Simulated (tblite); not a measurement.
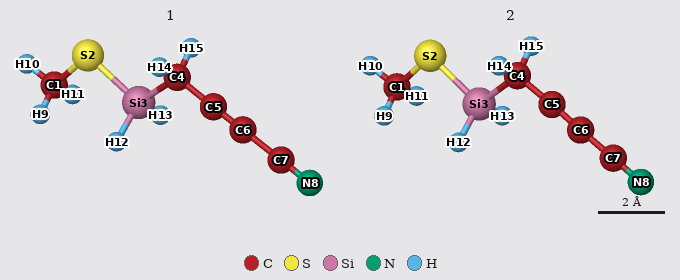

Two geometries of C5H7NSSi, drawn at one scale. One is the start of a relaxation, the other its converged end. The picture is a ball-and-stick view, seen at a tilt.

Method: tblite 0.8.0, GFN2-xTB geometry optimisation, gas phase. 

Q: Which one is relaxed?

A: Structure 2 is the relaxed one. Over 70 geometry steps the energy falls by 71.8 kJ/mol. The largest move after the best rigid fit is that of N8, 0.33 Å. By element the largest moves are N 0.33 Å, C 0.29 Å, H 0.15 Å, S 0.08 Å, Si 0.05 Å. Among the contacts that change: C6–C7 1.551 → 1.359 Å, C4–C5 1.476 → 1.426 Å, Si3–C4 1.864 → 1.910 Å, S2–Si3 2.168 → 2.141 Å. Bond angles that change, for instance: S2–Si3–C4 108.8° → 104.5°, C1–S2–Si3 102.6° → 99.4°, Si3–C4–C5 113.4° → 110.4°. The run took 0.55 s on 1 thread of Arm Neoverse V1 (shared host).
